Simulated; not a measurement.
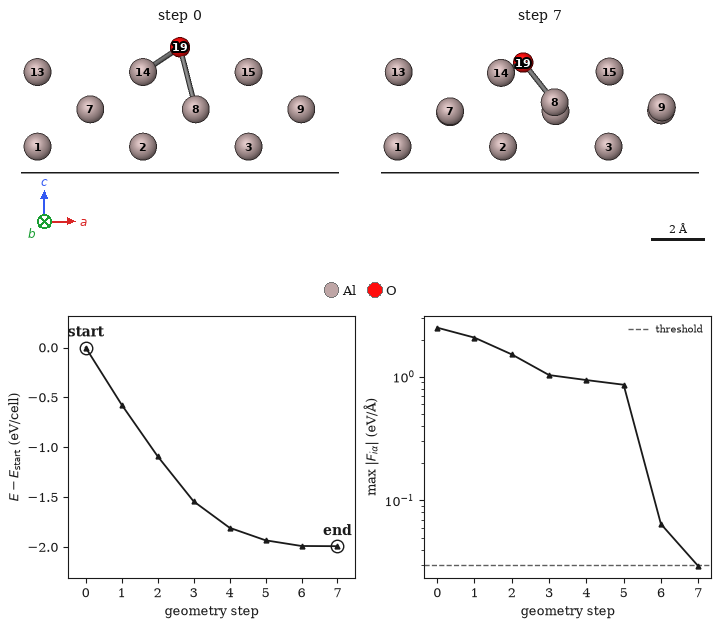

First and last geometry of a constrained relaxation of a slab of composition Al18O, with the history of the run. Style: ball-and-stick. Shown: the cell of the calculation, outlined in the plane, without the vacuum (origin shifted), along the b axis.

It is O on Al(110), set down by a guess. The run was meant to prepare an end point of a later path (adatom hop) calculation, from a guessed geometry; whether the relaxed structure still is that end point isn't judged here. 6 atoms are held fixed.

Method: DFT PBE, scalar-relativistic, plane waves, PAW.

The input:
```yaml
crystal:
  lattice:
    - [12.15, 0.0, 0.0]
    - [0.0, 5.727565, 0.0]
    - [0.0, 0.0, 14.863782]
  atoms:
    - { symbol: Al, position: [0.0, 0.0, 0.0672776] }
    - { symbol: Al, position: [0.3333333, 0.0, 0.0672776] }
    - { symbol: Al, position: [0.6666667, 0.0, 0.0672776] }
    - { symbol: Al, position: [0.0, 0.5, 0.0672776] }
    - { symbol: Al, position: [0.3333333, 0.5, 0.0672776] }
    - { symbol: Al, position: [0.6666667, 0.5, 0.0672776] }
    - { symbol: Al, position: [0.1666667, 0.25, 0.1636119] }
    - { symbol: Al, position: [0.5, 0.25, 0.1636119] }
    - { symbol: Al, position: [0.8333333, 0.25, 0.1636119] }
    - { symbol: Al, position: [0.1666667, 0.75, 0.1636119] }
    - { symbol: Al, position: [0.5, 0.75, 0.1636119] }
    - { symbol: Al, position: [0.8333333, 0.75, 0.1636119] }
    - { symbol: Al, position: [0.0, 0.0, 0.2599461] }
    - { symbol: Al, position: [0.3333333, 0.0, 0.2599461] }
    - { symbol: Al, position: [0.6666667, 0.0, 0.2599461] }
    - { symbol: Al, position: [0.0, 0.5, 0.2599461] }
    - { symbol: Al, position: [0.3333333, 0.5, 0.2599461] }
    - { symbol: Al, position: [0.6666667, 0.5, 0.2599461] }
    - { symbol: O, position: [0.4500577, 0.3486181, 0.3238599] }
basis:
  ecutwfc: 420.0
kpoints:
  mp_grid: { grid: [2, 4, 1] }
hamiltonian:
  xc: pbe
scf:
  occupations: { method: gaussian, width: 0.05 }
  lower_state_search: "off"
relax:
  f_tol: 0.03
  max_steps: 60
  adjacent_minimum: "off"
  constraints: [{ sites: [0, 1, 2, 3, 4, 5] }]
```

Run as
```bash
dft run input.yaml --threads 2 --pin off --max-ram 5120MiB --backend cpu --events-out ev --progress --plain --runs-dir out
```

**Read the history and describe the run.**

It converged. O19 moves most: 1.03 Å at 56° to the normal (−c side). Largest moves by element: O 1.03 Å, Al 0.28 Å. The lattice vectors keep their values. Near-neighbour distances that change, for instance: Al14–O19 2.627 → 1.832 Å, Al8–O19 2.522 → 1.944 Å, Al17–O19 1.915 → 1.833 Å. New near contacts form, among them: Al14–O19 (2.63 → 1.83 Å). The energy falls by 1.991 eV per cell of the calculation in 7 geometry steps. The largest force component left free by the constraints goes from 2.5 to 0.029 eV/Å. The run took 49 s on 2 threads of AMD EPYC 7B13 (Zen 3) (shared host), peak memory 1.1 GiB.

Limits of the set-up: the periodic images lie only 5.7 Å apart, so the values are limited by the cell's size.
